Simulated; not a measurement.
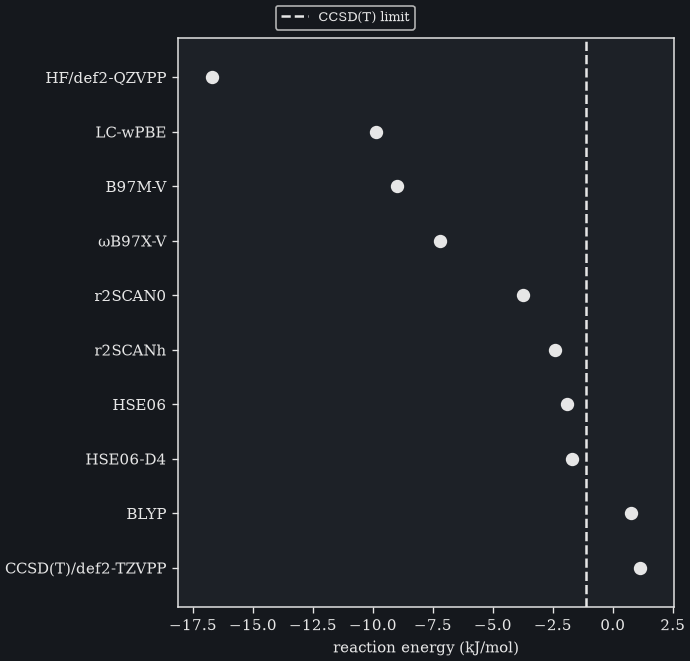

Electronic reaction energy of CH₇BGeO (B[CH](O)[GeH3]) + SiH₄ ([SiH4]) → CH₇BOSi (BC(O)[SiH3]) + GeH₄ ([GeH4]) (SMILES in brackets) at several levels (functionals in def2-TZVPP unless a basis is named), isolated molecules at PBE0-D4 triple-zeta geometries, minima by their frequencies, no zero-point or thermal terms. The line is frozen-core CCSD(T) at the basis limit (MP2 extrapolated from triple and quadruple zeta, plus CCSD(T) less MP2 in a smaller set). No dispersion term is added to LC-wPBE, r2SCAN0, r2SCANh, HSE06 and BLYP. The distance of CCSD(T)/def2-TZVPP to the limit includes basis error.

Question: Which level comes closest to the line (CCSD(T) limit), and which misses most?

Answer: Closest HSE06-D4 (−1.7 kJ/mol), against −1.1 kJ/mol; farthest HF/def2-QZVPP (−16.7 kJ/mol).

Question: Give the values.

Answer:
```
             level  kJ/mol  less CCSD(T) limit
     HF/def2-QZVPP   −16.7               −15.6
           LC-wPBE    −9.9                −8.7
            B97M-V    −9.0                −7.9
           ωB97X-V    −7.2                −6.0
           r2SCAN0    −3.8                −2.6
           r2SCANh    −2.4                −1.3
             HSE06    −1.9                −0.8
          HSE06-D4    −1.7                −0.6
              BLYP     0.7                 1.9
CCSD(T)/def2-TZVPP     1.1                 2.3
     CCSD(T) limit    −1.1                 0.0
```

Note: no scalar relativity up to krypton; outer-core shells are correlated without core-valence functions, which makes the correlated values less sure.
